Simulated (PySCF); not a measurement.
C7H16N2 (SMILES CN/N=C(\C)C(C)(C)C)

The calculation's input:

```
{"job": {"kind": "nmr", "xc": "PBE0", "basis": "pcSseg-1"}, "charge": 0, "multiplicity": 1}
C      3.345245     0.845423    -0.755170
N      2.426511    -0.151264    -0.260644
N      1.129624     0.198347    -0.346011
C      0.216738    -0.340294     0.352203
C      0.472956    -1.375130     1.422009
C     -1.212102     0.078880     0.065344
C     -1.246308     1.083932    -1.087858
C     -2.036712    -1.153405    -0.328241
C     -1.819138     0.738319     1.310702
H      3.540750     1.648676    -0.032689
H      4.288745     0.364030    -1.011563
H      2.906633     1.282210    -1.649698
H      2.736410    -0.622874     0.588473
H      1.248793    -1.027247     2.108553
H      0.819470    -2.305057     0.968496
H     -0.419644    -1.585018     2.000847
H     -2.270686     1.393310    -1.283475
H     -0.832652     0.638536    -1.987192
H     -0.652684     1.958759    -0.842276
H     -2.093002    -1.874139     0.483752
H     -3.050353    -0.854439    -0.587258
H     -1.589612    -1.641860    -1.191335
H     -1.228911     1.604679     1.600364
H     -1.857544     0.051286     2.152433
H     -2.833463     1.068486     1.098063
```

Command:

```sh
OMP_NUM_THREADS=1 python probes_run.py task.json out
```

Geometry: GFN2-xTB.

Method: PBE0/pcSseg-1, SCF density, gas phase, non-relativistic in PySCF 2.14.0.

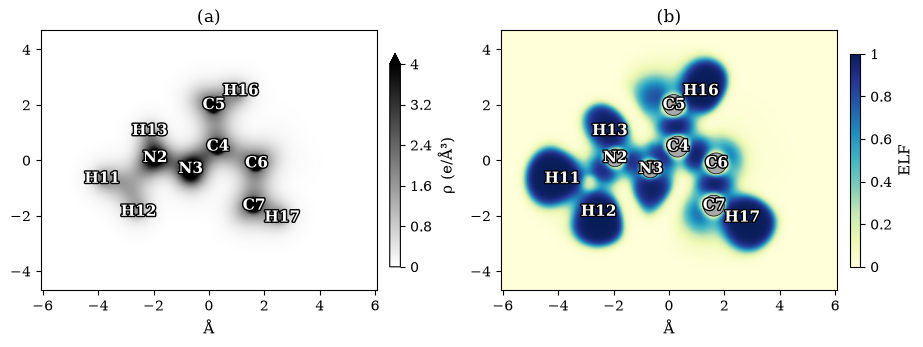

Figure 1. (a) electron density; (b) electron localisation function on the plane of atoms C4, C6 and C7. Grey discs cover the atomic cores in the ELF map.

Q: Read the bonding off the picture.

A:
- The section cuts through N, C and H sites.
- C–N (1.27 Å): ρ is about 2.8 e/Å³ halfway; the ELF peaks at about 0.90 between the atoms (a short, multiple covalent bond).
- N–N (1.35 Å): ρ is about 2.5 e/Å³ halfway; the ELF peaks at about 0.90 between the atoms; localised, covalent bonding.
- C–C (1.51 Å): the density is about 1.7 e/Å³ at the midpoint; the ELF peaks at about 0.95 between the atoms, as expected for a covalent bond.
- N–H (1.02 Å): ρ is about 2.8 e/Å³ halfway; the ELF climbs to about 1 towards the hydrogen, as it does in any bond to H; a covalent bond by its length.
- C–H (1.08 Å): ρ at the midpoint is about 2 e/Å³; the ELF climbs to about 1 towards the hydrogen; an ordinary covalent bond to hydrogen.
- The ELF also peaks beside N3, away from the bonds: lone-pair regions.

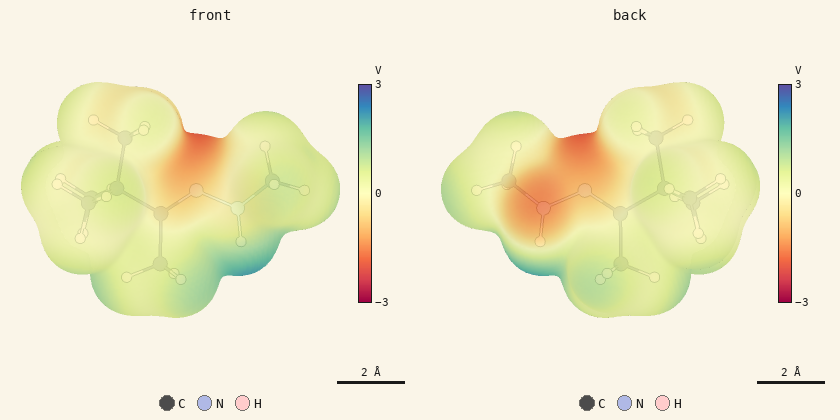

Figure 2. The electrostatic potential painted on the density surface at 0.004 e/bohr³, seen from the front and from behind; the colour scale runs from red (negative) to blue (positive).

Q: Describe the electrostatic potential map.

A: The most negative region (about −1.8 V) lies over N3, the most positive (about +2.0 V) over H13. N3 is a likely acceptor of a hydrogen bond.

The PBE0/pcSseg-1 NMR shielding run behind this (25 atoms in its input) took 69 s of wall time on one thread of Arm Neoverse V1, with a peak memory of 1.1 GiB. The host was shared, so the time is rough.
